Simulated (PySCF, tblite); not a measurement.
# H₂Se: protonation

Aim: compute the protonation of H₂Se (`[SeH2]`).

Computed with tblite 0.8.0 and PySCF 2.14.0 and routines of our own; the level stands in each step. Atoms count from 0.

## 1. The system as given

3 atoms, charge 0, multiplicity 1; geometry from: start built from the parent or by distance geometry.

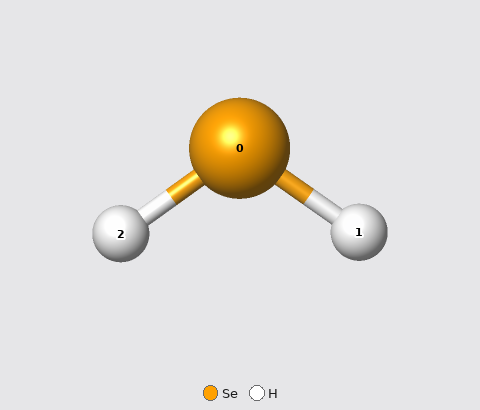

The starting geometry (selenium orange, hydrogen white).

## 2. Optimising the geometry with GFN2-xTB

What the job is given:

```
{"job": {"kind": "relax", "xc": "GFN2-xTB", "basis": "xTB"}, "charge": 0, "multiplicity": 1}
Se     0.010300     0.593300    -0.005300
H     -1.248600    -0.293200    -0.023000
H      1.261300    -0.305200     0.003200
```

Launch:

```bash
> OMP_NUM_THREADS=1 python redox_run.py task.json out
```

The driver reads the jobs from task.json and runs them one after another.

Log:

```text
step      E/eV     max force
  0    -113.41803    1.359
  1    -113.46933    1.223
  2    -113.57617    2.353
  3    -113.64645    0.714
  4    -113.67263    0.676
  5    -113.72667    0.074
  6    -113.72708    0.025
  7    -113.72710    0.002
```

The steps of the relaxation:

| step | energy from step 0 (eV) | largest force (eV/Å) |
| --- | --- | --- |
| 0 | 0.0000 | 1.3588 |
| 1 | -0.0513 | 1.2232 |
| 2 | -0.1581 | 2.3530 |
| 3 | -0.2284 | 0.7140 |
| 4 | -0.2546 | 0.6760 |
| 5 | -0.3086 | 0.0739 |
| 6 | -0.3090 | 0.0250 |
| 7 | -0.3091 | 0.0020 |

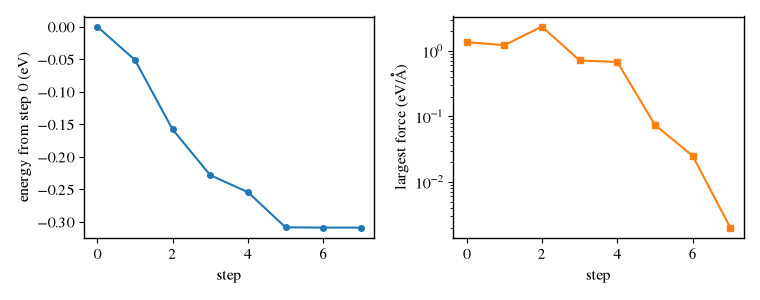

Energy and force, step by step.

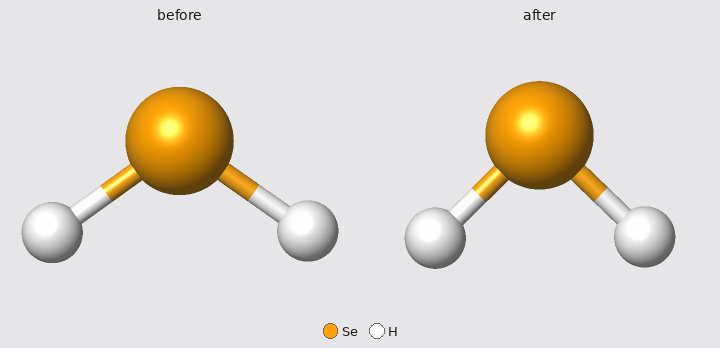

Before and after, at one scale.

Distances of close pairs at the start and the end, largest changes first:

| bond | before (Å) | after (Å) | change (Å) |
| --- | --- | --- | --- |
| Se0–H2 | 1.540 | 1.437 | -0.103 |
| Se0–H1 | 1.540 | 1.437 | -0.102 |

The final coordinates are the input of the step that follows.

## 3. Vibrational analysis with GFN2-xTB

What the job is given:

```
{"job": {"kind": "ir", "xc": "GFN2-xTB", "basis": "xTB"}, "charge": 0, "multiplicity": 1}
Se     0.010777     0.667805    -0.004894
H     -1.022261    -0.331580    -0.020844
H      1.034446    -0.341301     0.000631
```

Log:

```text
mode    cm-1     km/mol
  1     988.4     65.43
  2    2094.5    327.57
  3    2121.4    392.46
ZPE 31.128  H(298)-E 41.147  G(298)-E -24.104 kJ/mol  S 218.85 J/(mol K)
```

The strongest bands and the atoms that carry them (share of the mass-weighted mode):

| cm⁻¹ | km/mol | atoms |
| --- | --- | --- |
| 988 | 65.4 | H1 49 %, H2 49 % |
| 2094 | 327.6 | H2 50 %, H1 49 % |
| 2121 | 392.5 | H1 49 %, H2 49 % |

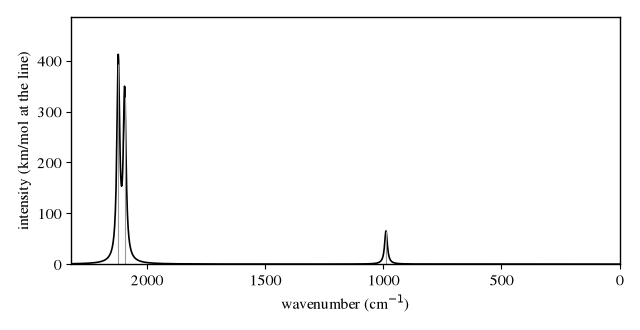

The infrared spectrum from these modes, unscaled. Lines are broadened to a width of 14 cm⁻¹ (Lorentzian).

## 4. Optimising the geometry at PBE0-D3(BJ)/def2-SVP

What the job is given:

```
{"job": {"xc": "PBE0", "basis": "def2-SVP", "d3": "d3bj", "grid": 1, "kind": "geom"}, "charge": 0, "multiplicity": 1}
Se     0.010777     0.667805    -0.004894
H     -1.022261    -0.331580    -0.020844
H      1.034446    -0.341301     0.000631
```

Log:

```text
step   0  E = -2402.16622249  max force = 0.020599
step   1  E = -2402.16690240  max force = 0.009770
step   2  E = -2402.16710983  max force = 0.000717
step   3  E = -2402.16711092  max force = 0.000028
optimisation converged
```

Wall time 1.8 s (1 thread of Arm Neoverse V1, shared host).

The steps of the relaxation:

```
step  energy from step 0 (eV)  largest force component (eV/Å)
   0                   0.0000                          1.0592
   1                  -0.0185                          0.5024
   2                  -0.0241                          0.0369
   3                  -0.0242                          0.0014
```

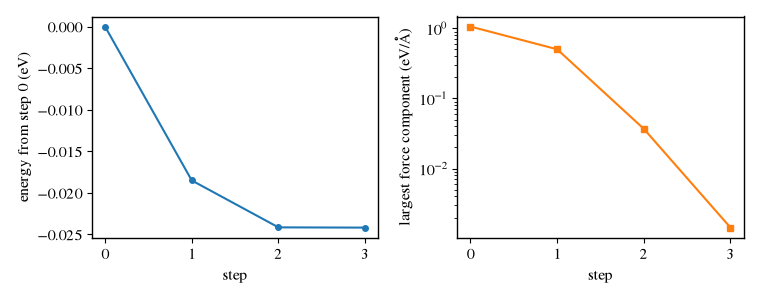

Energy and largest force along the relaxation.

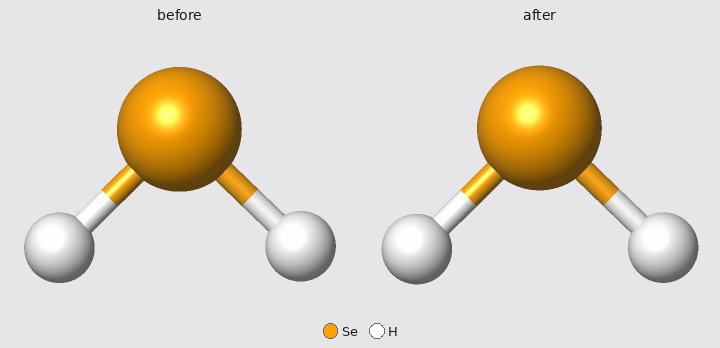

Before and after, at one scale.

Distances of close pairs at the start and the end, largest changes first:

| bond | before (Å) | after (Å) | change (Å) |
| --- | --- | --- | --- |
| Se0–H1 | 1.437 | 1.469 | +0.032 |
| Se0–H2 | 1.437 | 1.469 | +0.032 |

The final coordinates are the input of the step that follows.

```
                         at the end point                value
  point group (found at 0.08 Å tolerance)                  C2v
rotational constants (GHz, main isotopes)  243.4, 227.2, 117.5
                        dipole moment (D)                 0.96
```

## 5. Harmonic vibrations (H₂Se): PBE0-D3(BJ)/def2-SVP

What the job is given:

```
{"job": {"xc": "PBE0", "basis": "def2-SVP", "d3": "d3bj", "grid": 2, "kind": "hessian"}, "charge": 0, "multiplicity": 1}
Se     0.010444     0.683352    -0.005529
H     -1.044300    -0.339688    -0.019711
H      1.056388    -0.348767    -0.000925
```

Log:

```text
coarse grid: 12280 points
cycle   1  E = -2402.1593366747  dE = -9.689e-01  |g| = 1.499e-01  |ddm| = 1.488e+00
cycle   2  E = -2402.1628344545  dE = -3.498e-03  |g| = 1.048e-01  |ddm| = 4.058e-01
cycle   3  E = -2402.1670182183  dE = -4.184e-03  |g| = 2.838e-02  |ddm| = 1.905e-01
cycle   4  E = -2402.1671100677  dE = -9.185e-05  |g| = 2.409e-03  |ddm| = 2.216e-02
cycle   5  E = -2402.1671108002  dE = -7.325e-07  |g| = 6.401e-04  |ddm| = 2.564e-03
final grid: 23824 points
cycle   6  E = -2402.1670758639  dE = -6.738e-08  |g| = 4.712e-04  |ddm| = 1.144e-03
cycle   7  E = -2402.1670758898  dE = -2.589e-08  |g| = 3.578e-04  |ddm| = 7.217e-04
cycle   8  E = -2402.1670759144  dE = -2.460e-08  |g| = 1.250e-05  |ddm| = 2.794e-04
cycle   9  E = -2402.1670759144  dE = -5.411e-11  |g| = 2.498e-07  |ddm| = 1.537e-05
converged SCF energy = -2402.1670759144

mode    cm-1
  1    1062.6
  2    2463.2
  3    2481.8
ZPE 35.934  H(298)-E 45.926  G(298)-E -19.456 kJ/mol  S 219.29 J/(mol K)
```

Run time: 4.3 s. Hardware: 1 thread of Arm Neoverse V1, shared host; peak memory 0.48 GiB.

Zero-point energy 35.93 kJ/mol (xTB gave 31.13).

## 6. Single point (H2Se): wB97X-D3(BJ)/def2-TZVP

Geometry: PBE0-D3(BJ)/def2-SVP.

What the job is given:

```
{"job": {"kind": "sp", "xc": "wB97X", "basis": "def2-TZVP", "d3": "d3bj", "grid": 2}, "charge": 0, "multiplicity": 1}
Se     0.010444     0.683352    -0.005529
H     -1.044300    -0.339688    -0.019711
H      1.056388    -0.348767    -0.000925
```

Log:

```text
coarse grid: 12280 points
cycle   1  E = -2402.6637489873  dE = -1.018e+00  |g| = 2.928e-01  |ddm| = 1.225e+00
cycle   2  E = -2402.6771823298  dE = -1.343e-02  |g| = 1.615e-01  |ddm| = 2.503e-01
cycle   3  E = -2402.6798523965  dE = -2.670e-03  |g| = 1.615e-02  |ddm| = 7.777e-02
cycle   4  E = -2402.6799418301  dE = -8.943e-05  |g| = 7.856e-03  |ddm| = 1.999e-02
cycle   5  E = -2402.6799590369  dE = -1.721e-05  |g| = 1.465e-03  |ddm| = 7.584e-03
cycle   6  E = -2402.6799603376  dE = -1.301e-06  |g| = 1.820e-04  |ddm| = 2.683e-03
final grid: 23824 points
cycle   7  E = -2402.6799779106  dE = -1.869e-08  |g| = 9.150e-05  |ddm| = 3.883e-04
cycle   8  E = -2402.6799779129  dE = -2.274e-09  |g| = 6.743e-05  |ddm| = 1.098e-04
converged SCF energy = -2402.6799779129
```

It took 0.58 s on 1 thread of Arm Neoverse V1, shared host.

## 7. Geometry optimisation with GFN2-xTB

This step treats H₃Se+, `[SeH3+]`.

What the job is given:

```
{"job": {"kind": "relax", "xc": "GFN2-xTB", "basis": "xTB"}, "charge": 1, "multiplicity": 1}
Se     0.026700     0.677200    -0.010800
H     -1.055000    -0.331000    -0.042700
H      1.073800    -0.356400     0.002300
H     -0.090400     1.194200     1.417800
```

Log:

```text
step      E/eV     max force
  0    -113.99858    1.009
  1    -114.02160    0.907
  2    -114.12654    1.004
  3    -114.14251    0.560
  4    -114.15490    0.106
  5    -114.15608    0.085
  6    -114.15642    0.077
  7    -114.15723    0.062
  8    -114.15770    0.043
  9    -114.15790    0.022
 10    -114.15793    0.012
 11    -114.15793    0.004
```

Step by step:

```csv
step,energy from step 0 (eV),largest force (eV/Å)
0,0.0000,1.0089
1,-0.0230,0.9070
2,-0.1280,1.0037
3,-0.1439,0.5597
4,-0.1563,0.1057
5,-0.1575,0.0847
6,-0.1578,0.0775
7,-0.1586,0.0624
8,-0.1591,0.0432
9,-0.1593,0.0217
10,-0.1593,0.0117
11,-0.1593,0.0044
```

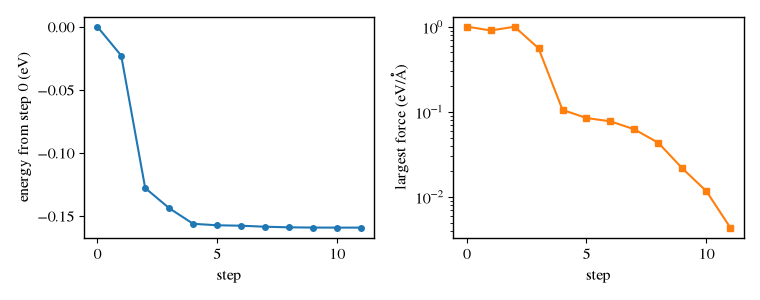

Energy and force, step by step.

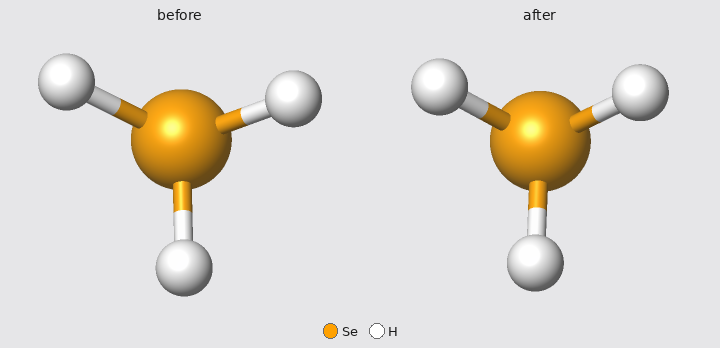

Before and after, at one scale.

Close pairs (by a distance rule), those that changed most:

```csv
bond,before (Å),after (Å),change (Å)
Se0–H3,1.524,1.457,-0.067
Se0–H1,1.479,1.457,-0.022
Se0–H2,1.471,1.457,-0.015
```

The end geometry stands in the next job.

(Part 1 of 2 ends here.)
